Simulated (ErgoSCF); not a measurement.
# SiH2F− (SMILES F[SiH2-]) at 4 levels

Wanted: a comparison of 4 runs (HF/def2-SVP, B3LYP/6-31G*, PBE0/6-31G**, PBE0/def2-SVP) of SiH2F−. 

The results are computed with ErgoSCF 3.8.

1 further run of the same task is left out (it didn't finish).

## Step 1: The system as given

The species is SiH2F− (4 atoms), meant as a singlet with charge -1. As SMILES, `F[SiH2-]`. Geometry: relaxed at GFN2-xTB.

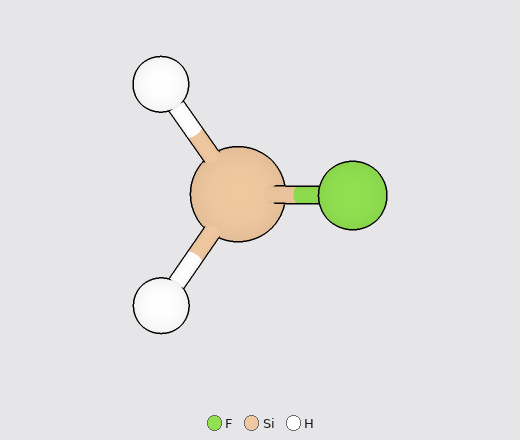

The structure, seen from a chosen angle (fluorine green, silicon light orange, hydrogen white).

## Step 2: A single-point energy at HF/def2-SVP (run 1)

Contents of input.ego:

```
set_nthreads("env")
basis = "def2-SVP"
scf.output_mulliken_pop = 1
tmpdir = "."
charge = -1
scf.use_diagonalization = 1
scf.max_number_of_iterations = 120
molecule_inline
F  2.31345941 1.30551729 -0.72540917
Si -0.21544768 -0.73999785 -0.83161178
H  -2.24000576 1.24406340 -0.27075996
H  0.14199402 -1.80958284 1.82776200
EOF
run "HF"
```

The basis set def2-SVP is read from a file made from the Basis Set Exchange's data (not shown).

Command:

```bash
$ ergo input.ego
```

Log:

```text
[...]
INSC SCF_general constructor, number of basis functions: 42
[...]
INSC Energy   1 =       -184.37085185658
[...]
INDE E_LUMO =          0.36316922568
[...]
INSC Energy  17 =       -389.37028428538  ( diff     -0.000000000010857 )
[...]
RESC CONVERGED after  17 iterations.
RESC FINAL ENERGY:       -389.37028428538
[...]
INSC SCF: dipole_moment_x [atomic units] =      -0.34919284
INSC SCF: dipole_moment_y [atomic units] =       0.26787047
INSC SCF: dipole_moment_z [atomic units] =       0.78686989
[...]
```

Wall time 4.2 s (1 thread of Arm Neoverse V1, shared host); peak memory 0.26 GiB.

## Step 3: A single-point energy at B3LYP/6-31G(d) (spherical functions) (run 2)

Contents of job.ego:

```
set_nthreads(1)
molecule_inline
F      2.31345941     1.30551729    -0.72540917
Si    -0.21544768    -0.73999785    -0.83161178
H     -2.24000576     1.24406340    -0.27075996
H      0.14199402    -1.80958284     1.82776200
EOF
scf.output_mulliken_pop = 1
scf.max_number_of_iterations = 120
XC.radint = 1e-11
XC.sparse_mode = 0
spin_polarization = 0
tmpdir = "."
scf.use_diagonalization = 1
charge = -1
XC.angint = 41
basis = "6-31G*"
run "B3LYP-G"
```

The basis set 6-31G* is read from a file made from the Basis Set Exchange's data (not shown).

Command:

```bash
$ ergo < job.ego
```

Log:

```text
[...]
INDF Weighted mixed functional:
[...]
INSC Energy   1 =       -215.23310548198
[...]
INDE E_LUMO =          0.22489862955
[...]
INSC Energy  16 =       -390.55726425226  ( diff     -0.000000000001307 )
[...]
RESC CONVERGED after  16 iterations.
RESC FINAL ENERGY:       -390.55726425226
[...]
INSC SCF: dipole_moment_x [atomic units] =      -0.30402907
INSC SCF: dipole_moment_y [atomic units] =       0.38490370
INSC SCF: dipole_moment_z [atomic units] =       0.90574050
[...]
```

Run time: 5.7 s. Hardware: 1 thread of Arm Neoverse V1, shared host; peak memory 0.26 GiB.

Run 3 isn't shown in full; the table further down has it.

## Step 4: A single-point energy at PBE0/def2-SVP (run 4)

Contents of input.xyz:

```xyz
4

F      1.224230     0.690850    -0.383870
Si    -0.114010    -0.391590    -0.440070
H     -1.185360     0.658330    -0.143280
H      0.075140    -0.957590     0.967210
```

Contents of input.ego:

```
# FH2Si
set_nthreads(1)
molecule "input.xyz"
XC.angint = 41
charge = -1
scf.max_number_of_iterations = 120
scf.output_mulliken_pop = 1
XC.radint = 1e-11
scf.use_diagonalization = 1
XC.sparse_mode = 0
tmpdir = "."
basis = "def2-SVP"
run "PBE0"
```

The basis set def2-SVP is read from a file made from the Basis Set Exchange's data (not shown).

Command:

```bash
$ ergo input.ego
```

Log:

```text
[...]
INDF Weighted mixed functional:
[...]
INSC Energy   1 =       -190.31040023196
[...]
INDE E_LUMO =          0.24227737801
[...]
INSC Energy  16 =       -390.16916472216  ( diff     -0.000000000003240 )
[...]
RESC CONVERGED after  16 iterations.
RESC FINAL ENERGY:       -390.16916472216
[...]
INSC SCF: dipole_moment_x [atomic units] =      -0.25798214
INSC SCF: dipole_moment_y [atomic units] =       0.35708118
INSC SCF: dipole_moment_z [atomic units] =       0.81302118
[...]
```

It took 6 s on 1 thread of Arm Neoverse V1, shared host; peak memory 0.26 GiB.

## Step 5: Overview of the runs

| run | level | integration grid | radint | energy (Eh) | wall time |
| --- | --- | --- | --- | --- | --- |
| 1 | HF/def2-SVP | – | – | -389.370284 | 4.2 s |
| 2 | B3LYP/6-31G* (spherical functions) | Turbo | 1e-11 | -390.557264 | 5.7 s |
| 3 | PBE0/6-31G** (spherical functions) | Turbo | 1e-11 | -390.315831 | 6.9 s |
| 4 | PBE0/def2-SVP | Turbo | 1e-11 | -390.169165 | 6 s |

## Step 6: What came out

| quantity | value |
| --- | --- |
| run 4: total energy | -390.16916 Eh |

Totals of different functionals can't be ranked against each other. All runs together took 23 s, the longest 6.9 s.
